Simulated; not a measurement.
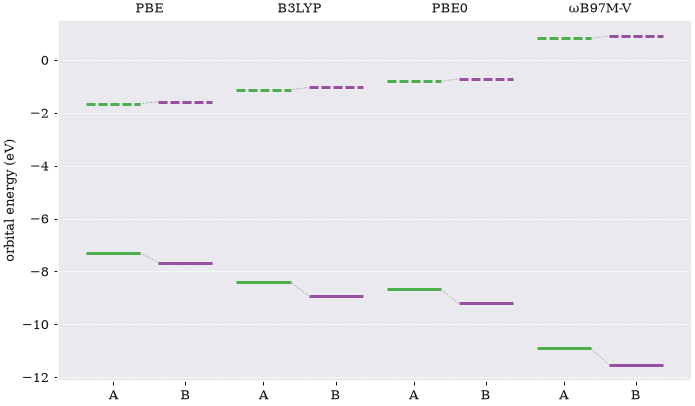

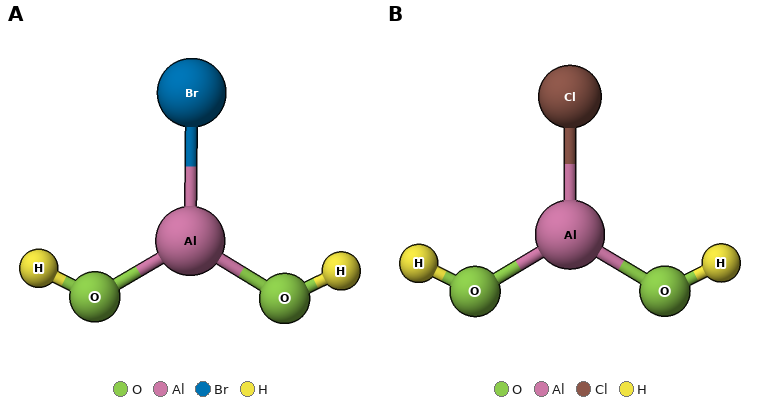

One change: A, AlH₂O₂Br (SMILES [OH][Al]([OH])[Br]), becomes B, AlH₂O₂Cl (SMILES [OH][Al]([OH])[Cl]). Br on Al is replaced by Cl. HOMO (solid) and LUMO (dashed) computed in def2-TZVPP at PBE0-D4/def2-TZVP geometries, both minima by their frequencies, gas phase. Empty levels above zero depend strongly on the basis.

What does the change do to HOMO and LUMO?

Answer. PBE: the HOMO falls by 0.36 eV, the LUMO rises by 0.09 eV, and the separation goes from 5.65 to 6.10 eV. B3LYP: the HOMO falls by 0.53 eV, the LUMO rises by 0.08 eV, and the separation goes from 7.27 to 7.88 eV. PBE0: the HOMO falls by 0.54 eV, the LUMO rises by 0.10 eV, and the separation goes from 7.87 to 8.50 eV. ωB97M-V: the HOMO falls by 0.61 eV, the LUMO rises by 0.09 eV, and the separation goes from 11.73 to 12.43 eV.

Do the functionals agree on the effect?

Answer. They agree on the direction for both levels; the HOMO shift lies between −0.61 and −0.36 eV and the LUMO shift between 0.08 and 0.10 eV, while the separations themselves differ by up to 6.3 eV between functionals.
